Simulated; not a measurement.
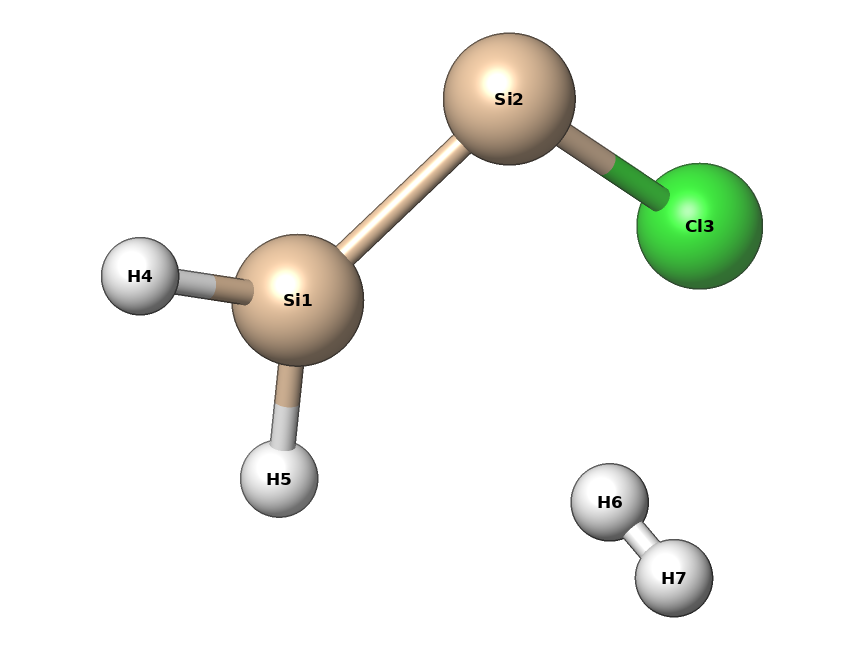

Numbered structure. The species has charge −1 and is a spin singlet. The computed structure is the end point of a PBE-D4/def2-SVPD optimisation. No frequency run is at hand to confirm it as a minimum.

List the bonds and their lengths.

```json
{"bond": "Si1–Si2", "length (Å)": "2.233"}
{"bond": "Si1–H4", "length (Å)": "1.522"}
{"bond": "Si1–H5", "length (Å)": "1.520"}
{"bond": "Si2–Cl3", "length (Å)": "2.266"}
{"bond": "H6–H7", "length (Å)": "0.776"}
```

Cost: the run behind this (7 atoms in its input) took 99 s of wall time on 2 threads of Arm Neoverse V1. The host was shared, so the time is rough. The program was a development build.
